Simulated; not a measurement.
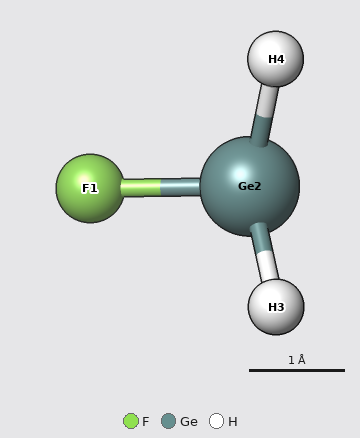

*The structure as given in the input (ball-and-stick view, seen at a tilt; atoms are numbered from 1 in the order of the input). Sticks mark near contacts.*

**GeH2F: geometry relaxation**

- system: GeH2F, multiplicity 2
- method: wB97X-V/def2-SVP, UKS

Figures and captions count atoms from 1; the log counts them from 0 in places.

Input file:
```yaml
crystal:
  periodic: [false, false, false]
  atoms:
    - {symbol: F, position_ang: [-0.242000, -0.508000, 1.588600]}
    - {symbol: Ge, position_ang: [0.139900, -0.089200, -0.045500]}
    - {symbol: H, position_ang: [0.067600, -1.375500, -0.867400]}
    - {symbol: H, position_ang: [1.474700, 0.654200, -0.018300]}
basis:
  gaussian: {orbitals: def2-SVP}
magnetization: {spin_polarized: true, initial_magnetization: 1}
hamiltonian: {xc: {name: wB97X-V}}
relax: {}
```

Machine: 1 thread of Arm Neoverse V2, 24 GiB of memory available, shared host.

Launched with:
```bash
dft run input.yaml --threads 1 --pin off --max-ram 3480MiB --events-out events.jsonl --progress --plain --runs-dir runs
```

The program's output:
```
The last accepted step is kept in runs//last_step.txt (removed where the run ends without a failure and the disk answers)
Functional definition: wB97X-V
  name "wB97X-V"
  parameter omega = 0.3/bohr
  parameter cx = 0.167
  parameter cx1 = 0.603
  parameter cx2 = 1.194
  parameter css0 = 0.556
  parameter css1 = -0.257
  parameter cos0 = 1.219
  parameter cos1 = -1.850
  parameter b = 6.0
  parameter c = 0.01
  exchange = spin_sum(e_x_unif_sr(omega)*poly(b97_u_x, 1 - cx, cx1, cx2)) + cx*exact_x_sr(omega) + exact_x_lr(omega)
  correlation = spin_sum(e_c_pw_same_spin*poly(b97_u_same, css0, css1))
      + integral(e_c_pw_opposite_spin*poly(b97_u_opposite, cos0, cos1)) + vv10(b, c)
591 factors; integrals over basis functions are off by at most 2.7e-4 eV
154 factors; integrals over basis functions are off by at most 7.3e-7 eV
mean field evaluation 1: about -59249.7516 eV, gradient 2.3e1 eV
mean field evaluation 2: about -59249.1730 eV, gradient 2.9e1 eV
mean field evaluation 4: about -59251.5350 eV, gradient 7.1e-1 eV
mean field evaluation 8: about -59251.5430 eV, gradient 2.2e-2 eV
mean field evaluation 16: about -59251.5430 eV, gradient 2.5e-5 eV
mean field -59251.54297549 eV, -2177.4540422110 hartree, gradient 2.5e-5 eV, S^2 0.751371; 0 other end points of the search recorded, 0 dependent functions left out
the calculation of the forces begins
reference -59251.54297497 eV, -2177.4540421918 hartree; 22, 21 occupied and 34, 35 virtual orbitals, 591 factors
relax step   1: F+E_penalty+E_count = -59251.54297549 eV  Δ(F+E_penalty+E_count) = +0.000e0 eV  max|allowed force component| = 5.079e-1 eV/Å  Δτ_max = 0.0000 Å  (26 SCF iters, accepted)
these checks for a lower state are left out or cut short: starts, cluster_reference, orbital_swaps, neighbouring_geometries, increment
591 factors; integrals over basis functions are off by at most 2.7e-4 eV
154 factors; integrals over basis functions are off by at most 7.4e-7 eV
mean field -59251.55917449 eV, -2177.4546375132 hartree, gradient 1.2e-5 eV, S^2 0.751744; 0 other end points of the search recorded, 0 dependent functions left out
the calculation of the forces begins
reference -59251.55917389 eV, -2177.4546374911 hartree; 22, 21 occupied and 34, 35 virtual orbitals, 591 factors
relax step   2: F+E_penalty+E_count = -59251.55917449 eV  Δ(F+E_penalty+E_count) = -1.620e-2 eV  max|allowed force component| = 2.898e-1 eV/Å  Δτ_max = 0.0923 Å  (33 SCF iters, accepted)
these checks for a lower state are left out or cut short: starts, cluster_reference, orbital_swaps, neighbouring_geometries, increment
591 factors; integrals over basis functions are off by at most 2.8e-4 eV
154 factors; integrals over basis functions are off by at most 7.4e-7 eV
mean field -59251.57165741 eV, -2177.4550962521 hartree, gradient 3.3e-5 eV, S^2 0.751601; 0 other end points of the search recorded, 0 dependent functions left out
the calculation of the forces begins
reference -59251.57165684 eV, -2177.4550962310 hartree; 22, 21 occupied and 34, 35 virtual orbitals, 591 factors
relax step   3: F+E_penalty+E_count = -59251.57165741 eV  Δ(F+E_penalty+E_count) = -1.248e-2 eV  max|allowed force component| = 7.447e-2 eV/Å  Δτ_max = 0.0384 Å  (29 SCF iters, accepted)
these checks for a lower state are left out or cut short: starts, cluster_reference, orbital_swaps, neighbouring_geometries, increment
591 factors; integrals over basis functions are off by at most 2.8e-4 eV
154 factors; integrals over basis functions are off by at most 7.4e-7 eV
mean field evaluation 32: about -59251.5718 eV, gradient 3.3e-5 eV
mean field -59251.57175965 eV, -2177.4551000093 hartree, gradient 3.8e-5 eV, S^2 0.751605; 0 other end points of the search recorded, 0 dependent functions left out
the calculation of the forces begins
reference -59251.57175907 eV, -2177.4550999882 hartree; 22, 21 occupied and 34, 35 virtual orbitals, 591 factors
relax step   4: F+E_penalty+E_count = -59251.57175965 eV  Δ(F+E_penalty+E_count) = -1.022e-4 eV  max|allowed force component| = 3.129e-2 eV/Å  Δτ_max = 0.0017 Å  (23 SCF iters, accepted)
these checks for a lower state are left out or cut short: starts, cluster_reference, orbital_swaps, neighbouring_geometries, increment
591 factors; integrals over basis functions are off by at most 2.8e-4 eV
154 factors; integrals over basis functions are off by at most 7.4e-7 eV
mean field -59251.57178116 eV, -2177.4551007999 hartree, gradient 1.7e-5 eV, S^2 0.751604; 0 other end points of the search recorded, 0 dependent functions left out
the calculation of the forces begins
reference -59251.57178059 eV, -2177.4551007788 hartree; 22, 21 occupied and 34, 35 virtual orbitals, 591 factors
relax step   5: F+E_penalty+E_count = -59251.57178116 eV  Δ(F+E_penalty+E_count) = -2.151e-5 eV  max|allowed force component| = 1.849e-3 eV/Å  Δτ_max = 0.0012 Å  (23 SCF iters, accepted)
```

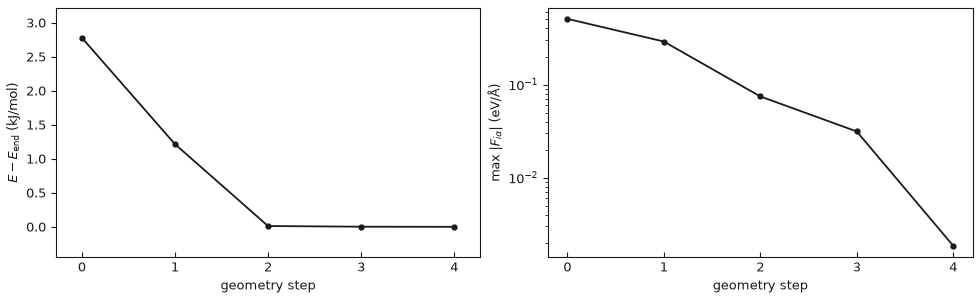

*Progress of the relaxation, step by step (the first geometry is step 0 here and step 1 in the log).*

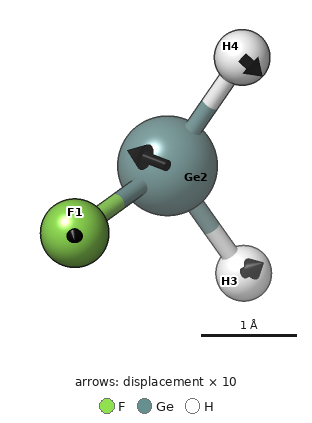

*The starting structure with the displacements as black arrows, magnified 10 times (ball-and-stick view, seen at a tilt). The two geometries are laid on each other by the best rigid fit.*

After 4 geometry steps the energy has fallen by 2.78 kJ/mol. The largest force component goes from 0.51 to 0.0018 eV/Å. The largest move after the best rigid fit is that of Ge2, 0.055 Å. By element the largest moves are Ge 0.055 Å, H 0.030 Å, F 0.015 Å. Among the contacts that change: Ge2–H3 1.528 → 1.548 Å, F1–Ge2 1.730 → 1.747 Å. Among the angles that change: H3–Ge2–H4 117.4° → 112.6°. (Atoms are counted from 1 in the order of the input.)

```
591 factors; integrals over basis functions are off by at most 2.8e-4 eV
154 factors; integrals over basis functions are off by at most 7.4e-7 eV
mean field -59251.57178116 eV, -2177.4551007999 hartree, gradient 1.7e-5 eV, S^2 0.751604; 1 other end points of the search recorded, 0 dependent functions left out
the calculation of the forces begins
reference -59251.57178059 eV, -2177.4551007788 hartree; 22, 21 occupied and 34, 35 virtual orbitals, 591 factors
Total energy: -59251.57178059 eV, -2177.4551007788 hartree
Atom 0 at    -0.237922    -0.516037     1.600980 Å, force    -0.000066    -0.000510     0.001329 eV/Å
Atom 1 at     0.096466    -0.056721    -0.051201 Å, force    -0.001621     0.001486    -0.000850 eV/Å
Atom 2 at     0.097062    -1.373588    -0.864807 Å, force    -0.000098    -0.001849    -0.000809 eV/Å
Atom 3 at     1.484595     0.627846    -0.027573 Å, force     0.001785     0.000873     0.000331 eV/Å
Dipole moment:     0.079426     0.111140    -0.397315 e Å
```

Trajectory as extended XYZ (Å, eV, eV/Å), 5 frames, from step=1 to step=5:
```
4
Properties=species:S:1:pos:R:3:forces:R:3 step=1 energy=-59251.54297
F    -0.2420   -0.5080    1.5886   -0.0234  -0.1899   0.4927
Ge    0.1399   -0.0892   -0.0455   -0.4878   0.5079  -0.4094
H     0.0676   -1.3755   -0.8674    0.1697  -0.2823  -0.0931
H     1.4747    0.6542   -0.0183    0.3415  -0.0356   0.0098
4
Properties=species:S:1:pos:R:3:forces:R:3 step=2 energy=-59251.55917
F    -0.2243   -0.5210    1.5903   -0.1260   0.0177   0.1666
Ge    0.0670   -0.0339   -0.0570    0.2898  -0.1868  -0.0345
H     0.1183   -1.3634   -0.8486   -0.1382   0.0034  -0.0999
H     1.4792    0.5998   -0.0274   -0.0256   0.1656  -0.0321
4
Properties=species:S:1:pos:R:3:forces:R:3 step=3 energy=-59251.57166
F    -0.2366   -0.5159    1.5983   -0.0170  -0.0193   0.0745
Ge    0.0970   -0.0571   -0.0514    0.0059   0.0224  -0.0634
H     0.0954   -1.3745   -0.8638    0.0061  -0.0008  -0.0052
H     1.4843    0.6289   -0.0258    0.0051  -0.0023  -0.0058
4
Properties=species:S:1:pos:R:3:forces:R:3 step=4 energy=-59251.57176
F    -0.2373   -0.5160    1.5999   -0.0074  -0.0080   0.0313
Ge    0.0965   -0.0567   -0.0513    0.0061   0.0075  -0.0280
H     0.0963   -1.3742   -0.8645    0.0023   0.0025  -0.0007
H     1.4846    0.6284   -0.0268   -0.0009  -0.0021  -0.0026
4
Properties=species:S:1:pos:R:3:forces:R:3 step=5 energy=-59251.57178
F    -0.2379   -0.5160    1.6010   -0.0001  -0.0005   0.0013
Ge    0.0965   -0.0567   -0.0512   -0.0016   0.0015  -0.0008
H     0.0971   -1.3736   -0.8648   -0.0001  -0.0018  -0.0008
H     1.4846    0.6278   -0.0276    0.0018   0.0009   0.0003
```

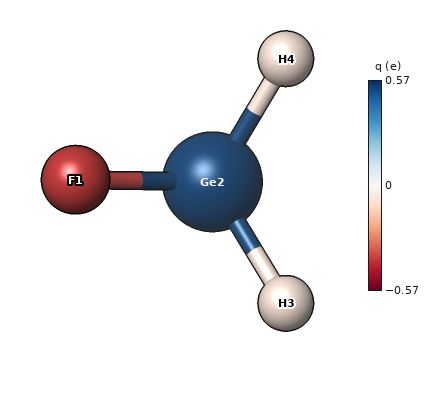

*Mulliken charges, as the colour of each atom (ball-and-stick view, seen at a tilt; atoms are numbered from 1 in the order of the input).*

By element: F −0.39, Ge +0.55 and H −0.08 e.

Key numbers:

```tsv
quantity	value
outcome	converged
total energy	−2177.455101 hartree
basis functions	56
largest force	0.002 eV/Å
⟨S²⟩	0.752
SCF solution under orbital rotations	stable
dipole moment	2.02 D
wall time	29 s
peak memory	0.2 GiB
```
